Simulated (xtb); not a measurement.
**Run report: SiPH₃F₂, energy and gradient calculation**

SiPH₃F₂, multiplicity 3, computed with GFN0-xTB (xtb 6.7.1).

The geometry is that of the parent species in another charge or spin state. The geometry comes from this level: GFN2-xTB.

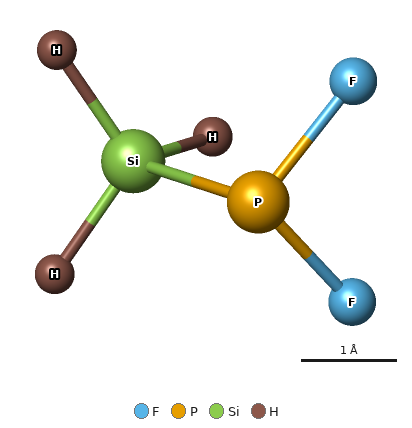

Fig. 1: The structure (ball-and-stick view, seen at an oblique angle). Bond lengths as drawn: F–P 1.63 Å, H–Si 1.46 Å and P–Si 2.30 Å.

Input (mol.coord):
```
$coord
      3.035807224689     -1.337888301713      2.382188752703  f
     -0.046336084576     -1.432280121638      2.415542418803  p
     -0.199838537679     -4.005387904712      0.722933626237  f
     -0.601556517252      1.292742744595     -0.917178574587  si
      1.039802902814      0.570905159511     -3.021728765060  h
      0.036679584079      3.803470668296      0.041233824039  h
     -3.264558572075      1.108437755660     -1.622972384874  h
$end
```

Launched with:
```bash
xtb mol.coord --gfn 0 -u 2 --grad --parallel 1 | tee xtb.out
```

Output:
```
* xtb version 6.7.1
   ID    Z sym.   atoms
    1    9 f      1, 3
    2   15 p      2
    3   14 si     4
    4    1 h      5-7

           -------------------------------------------------
          |                Calculation Setup                |
           -------------------------------------------------

          program call               : xtb mol.coord --gfn 0 -u 2 --grad --parallel 1
          coordinate file            : mol.coord
          omp threads                :                     1

           -------------------------------------------------
          |                 G F N 0 - x T B                 |
           -------------------------------------------------

      * Hamiltonian:
        H0-scaling (s, p, d)           2.000000    2.486800    2.270000
        zeta-weighting                 1.000000
      * Dispersion:
        s8                             2.850000
        a1                             0.800000
        a2                             4.600000
        s9                             0.000000
      * Repulsion:
        kExp                           1.500000
        rExp                           1.000000
      * Coulomb:
        alpha                          0.000000
        third order                    atomic
        anisotropic                    false
      * Polar bond correction:
        rad-shift                      0.053700
        strength                      -0.012900
        en-exp                         3.484700
        en-scale                       0.509700

          ...................................................
          :                      SETUP                      :
          :.................................................:
          :  # basis functions                  34          :
          :  # atomic orbitals                  32          :
          :  # shells                           16          :
          :  # electrons                        26          :
          :  electronic temp.          300.0000000     K    :
          :  accuracy                    1.0000000          :
          :  -> integral cutoff          0.2500000E+02      :
          :  -> integral neglect         0.1000000E-07      :
          ...................................................
  Checking positiv definite overlap ...  done.

         #    Occupation            Energy/Eh            Energy/eV
      -------------------------------------------------------------
         1        2.0000           -0.8246941             -22.4411
       ...           ...                  ...                  ...
         8        2.0000           -0.4598438             -12.5130
         9        2.0000           -0.4579837             -12.4624
        10        2.0000           -0.4448854             -12.1059
        11        2.0000           -0.4395617             -11.9611
        12        2.0000           -0.4346320             -11.8269
        13        1.0000           -0.3742128             -10.1828
        14        1.0000           -0.2755126              -7.4971 (HOMO)
        15        0.0000           -0.2560925              -6.9686 (LUMO)
        16                         -0.2257112              -6.1419
        17                         -0.2193215              -5.9680
        18                         -0.1827106              -4.9718
        19                         -0.1029302              -2.8009
       ...                                ...                  ...
        32                          0.7922604              21.5585
      -------------------------------------------------------------
                  HL-Gap            0.0194201 Eh            0.5284 eV
             Fermi-level            0.0000000 Eh            0.0000 eV

 EHT (total)                   0 d,  0 h,  0 min,  0.002 sec
 EHT setup                      ...        0 min,  0.000 sec (  2.380%)
 Coordination number            ...        0 min,  0.000 sec (  0.896%)
 EEQ model density              ...        0 min,  0.000 sec (  1.221%)
 D4 Dispersion                  ...        0 min,  0.000 sec (  4.404%)
 Integral evaluation            ...        0 min,  0.001 sec ( 27.791%)
 Cholesky factorization         ...        0 min,  0.000 sec (  1.328%)
 Zeroth order Hamiltonian       ...        0 min,  0.000 sec ( 14.674%)
 Gradient calculation           ...        0 min,  0.001 sec ( 42.084%)

         :::::::::::::::::::::::::::::::::::::::::::::::::::::
         ::                     SUMMARY                     ::
         :::::::::::::::::::::::::::::::::::::::::::::::::::::
         :: total energy             -13.580226700635 Eh    ::
         :: gradient norm              0.054581663836 Eh/a0 ::
         :: HOMO-LUMO gap              0.528447848992 eV    ::
         ::.................................................::
         :: H0 energy                -13.553194308250 Eh    ::
         :: repulsion energy           0.059966236246 Eh    ::
         :: electrostat energy        -0.085490093560 Eh    ::
         :: -> Gsolv                   0.000000000000 Eh    ::
         ::    -> Gsasa                0.000000000000 Eh    ::
         ::    -> Gshift               0.000000000000 Eh    ::
         :: dispersion energy         -0.001508535071 Eh    ::
         :: short-range corr.          0.000000000000 Eh    ::
         :: add. restraining           0.000000000000 Eh    ::
         :: total charge               0.000000000000 e     ::
         :::::::::::::::::::::::::::::::::::::::::::::::::::::

           -------------------------------------------------
          |                Property Printout                |
           -------------------------------------------------

    * Orbital Energies and Occupations

         #    Occupation            Energy/Eh            Energy/eV
      -------------------------------------------------------------
         1        2.0000           -0.8246941             -22.4411
         2        2.0000           -0.8129168             -22.1206
         3        2.0000           -0.6213962             -16.9091
         4        2.0000           -0.5426110             -14.7652
         5        2.0000           -0.4764733             -12.9655
         6        2.0000           -0.4760458             -12.9539
         7        2.0000           -0.4606906             -12.5360
         8        2.0000           -0.4598438             -12.5130
         9        2.0000           -0.4579837             -12.4624
        10        2.0000           -0.4448854             -12.1059
        11        2.0000           -0.4395617             -11.9611
        12        2.0000           -0.4346320             -11.8269
        13        1.0000           -0.3742128             -10.1828
        14        1.0000           -0.2755126              -7.4971 (HOMO)
        15        0.0000           -0.2560925              -6.9686 (LUMO)
        16                         -0.2257112              -6.1419
        17                         -0.2193215              -5.9680
        18                         -0.1827106              -4.9718
        19                         -0.1029302              -2.8009
        20                         -0.1026901              -2.7943
        21                         -0.0789992              -2.1497
        22                         -0.0693890              -1.8882
        23                         -0.0667431              -1.8162
        24                          0.0262008               0.7130
        25                          0.0627347               1.7071
       ...                                ...                  ...
        32                          0.7922604              21.5585
      -------------------------------------------------------------
                  HL-Gap            0.0194201 Eh            0.5284 eV
             Fermi-level            0.0000000 Eh            0.0000 eV

     #   Z          covCN         q      C6AA      α(0)
     1   9 f        0.740    -0.223    11.533     3.913
     2  15 p        2.401     0.192   166.721    23.876
     3   9 f        0.740    -0.223    11.535     3.913
     4  14 si       3.677     0.456   138.989    21.801
     5   1 h        0.918    -0.053     4.169     3.193
     6   1 h        0.919    -0.074     4.734     3.403
     7   1 h        0.919    -0.074     4.739     3.405

 Mol. C6AA /au·bohr⁶  :       1394.645089
 Mol. C8AA /au·bohr⁸  :      59338.281070
 Mol. α(0) /au        :         63.503311

Wiberg/Mayer (AO) data.
largest (>0.10) Wiberg bond orders for each atom

 ---------------------------------------------------------------------------
     #   Z sym  total        # sym  WBO       # sym  WBO       # sym  WBO
 ---------------------------------------------------------------------------
     1   9 f    1.236 --     2 p    1.131
     2  15 p    3.305 --     1 f    1.131     3 f    1.131     4 si   0.985
     3   9 f    1.236 --     2 p    1.131
     4  14 si   3.733 --     2 p    0.985     5 h    0.882     7 h    0.877
                             6 h    0.876
     5   1 h    0.917 --     4 si   0.882
     6   1 h    0.914 --     4 si   0.876
     7   1 h    0.914 --     4 si   0.877
 ---------------------------------------------------------------------------

Topologies differ in total number of bonds
Writing topology from bond orders to xtbtopo.mol

 dipole moment from electron density (au)
     X       Y       Z
  -0.3259   0.5028  -0.1733  total (Debye):    1.585

           -------------------------------------------------
          | TOTAL ENERGY              -13.580226700635 Eh   |
          | GRADIENT NORM               0.054581663836 Eh/α |
          | HOMO-LUMO GAP               0.528447848992 eV   |
           -------------------------------------------------

------------------------------------------------------------------------
------------------------------------------------------------------------
 total:
 *  cpu-time:     0 d,  0 h,  0 min,  0.011 sec
 * ratio c/w:     0.998 speedup
 SCF:
 *  cpu-time:     0 d,  0 h,  0 min,  0.002 sec
 * ratio c/w:     0.999 speedup
```

Standard error:
```
normal termination of xtb
```

Summary:

```tsv
quantity	value
outcome	converged
electrons treated	26
total energy	−13.580227 hartree
dispersion energy	−0.001509 hartree
basis functions	34
largest force	1.896 eV/Å
dipole moment	1.59 D
hardware	1 thread of Intel Xeon @ 2.90GHz (Ice Lake), 16 GiB of memory available, shared host
peak memory	0.071 GiB
```
